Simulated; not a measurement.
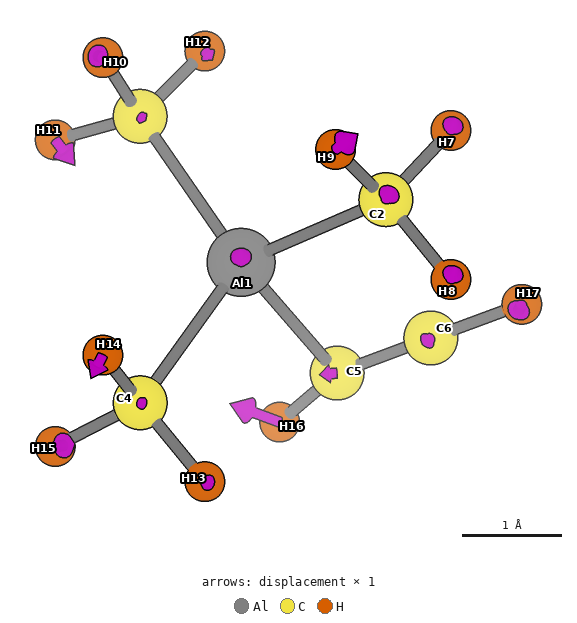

This is a relaxation of C5H11Al (started from a transition state, displaced along its imaginary mode). The starting structure is drawn; purple arrows show the displacements, at their true length. The two geometries are superimposed by the best rigid fit.

Style: ball-and-stick. Shown at a tilt.

Method: RKS PBE0-D4/def2-TZVP. Set-up: force threshold 0.005 eV/Å; at most 200 steps.

> Describe the change and its energy.

The energy falls by 56.0 kJ/mol in 8 geometry steps. The largest force component goes from 6.4 to 0.004 eV/Å. The atom that moves furthest after the best rigid fit is an H atom (0.63 Å). By element the largest moves are H 0.63 Å, C 0.26 Å, Al 0.26 Å. Some distances before and after: Al–C 2.363 → 2.573 Å, C–H 1.134 → 1.066 Å, Al–C 1.913 → 1.974 Å, Al–C 2.000 → 1.969 Å. Bond angles that change, for instance: C–C–H 157.1° → 177.8°, Al–C–H 101.8° → 108.6°, C–Al–C 112.3° → 118.1°.

Timing: the PBE0-D4/def2-TZVP run behind this (17 atoms in its input) took 14 s on one NVIDIA H100 GPU, with 4 threads of AMD EPYC 7R13. The host and GPU were shared, and the program was a development build.
